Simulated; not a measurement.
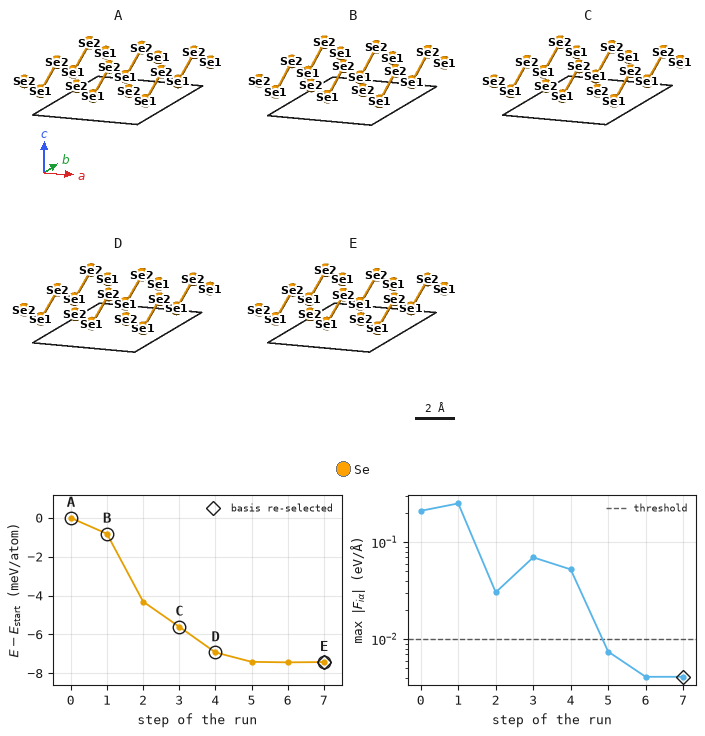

Frames of a relaxation of a free-standing layer of Se (a generated structure, set up in P2_1/m), marked on the history of the run. A ball-and-stick model of the 2 × 2 repeat of the cell, outlined in the plane, without the vacuum, seen slightly off an axis.

All numbers below come from DFT PBE, scalar-relativistic, plane waves, PAW. Set-up: plane-wave cutoff 420 eV; k-point mesh 20 × 12 × 1; occupations gaussian; smearing width 0.1 eV; no spin polarisation; cell and atoms relaxed; force threshold 0.01 eV/Å; at most 80 steps.

### What happens along the run?

The largest moves relative to the cell and the layer's centre, 0.010 Å, are those of Se1 and Se2. Se1 goes along the normal (+c). In the plane the drawn cell goes a 5.777 → 5.613 Å (−2.8 %), b 9.144 → 9.362 Å (+2.4 %). Among the contacts that change: Se1–Se2 2.505 → 2.547 Å. Over 6 accepted moves (7 points after the start) the energy falls by 7.4 meV per atom. Largest force component: 0.21 eV/Å at the start, 0.0041 eV/Å at the end. At 1 point the geometry stayed and the basis and grid were re-selected for the new cell (energy shift of less than 0.05 meV per atom at most each time). From step 0 to 1: Se atoms move most (0.04 Å), energy −0.8 meV per atom. From step 1 to 3: Se atoms move most (0.03 Å), energy −4.8 meV per atom. From step 3 to 4: Se atoms move most (0.02 Å), energy −1.3 meV per atom. From step 4 to 7: energy −0.5 meV per atom.

| step | E − E(0), meV/atom | largest force component, eV/Å | note |
| --- | --- | --- | --- |
| 0 | 0.00 | 0.2114 |  |
| 1 | -0.82 | 0.2521 |  |
| 2 | -4.31 | 0.0304 |  |
| 3 | -5.61 | 0.0699 |  |
| 4 | -6.93 | 0.0525 |  |
| 5 | -7.41 | 0.0074 |  |
| 6 | -7.44 | 0.0041 |  |
| 7 | -7.42 | 0.0041 | same geometry, new basis |

Run time: the PBE cell relaxation behind this (2 atoms in its input) took 5.4 min of wall time on one thread of Intel Xeon at 2.7 GHz, with a peak memory of 0.79 GiB. Command: `dft run input.yaml --threads 1 --pin off --max-ram 2560MiB --backend cpu --events-out ev --progress --plain --runs-dir out`. The host was shared, so the time is rough. The program was a development build.
